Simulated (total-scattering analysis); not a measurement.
# Liquid SiC: G(r) peak by peak

512 atoms of liquid SiC at 4890 K were simulated by classical molecular dynamics, Vashishta potential (Vashishta, Kalia, Nakano and Rino, J. Appl. Phys. 101, 103515 (2007)). The density is 1.60 g/cm³. All curves are averages over 3.0 ps.

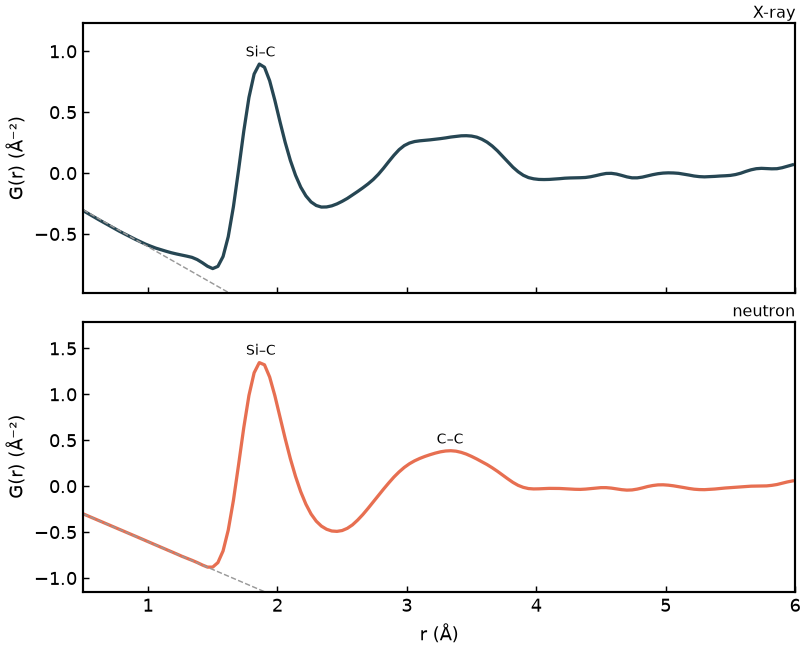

In the X-ray curve the peak at 1.87 Å comes mainly from Si–C pairs. In the neutron curve the peak at 1.87 Å comes mainly from Si–C pairs and that at 3.33 Å from C–C pairs. X-rays bring out Si–Si (49 % of their weight at Q = 0, 15 % for neutrons), neutrons C–C (38 % against 9 %). The dashed line is −4πρ₀r, with 0.0481 atoms per Å³; G(r) runs along it at small r, where there are no pairs. The curves include the broadening of a measurement up to Q = 25 Å⁻¹ with a Lorch window.

Cost of the run (LAMMPS, dynamics of 92006 steps in all, SiC, 512 atoms): 3.1 min of wall time on 1 thread of Arm Neoverse V2, shared host.
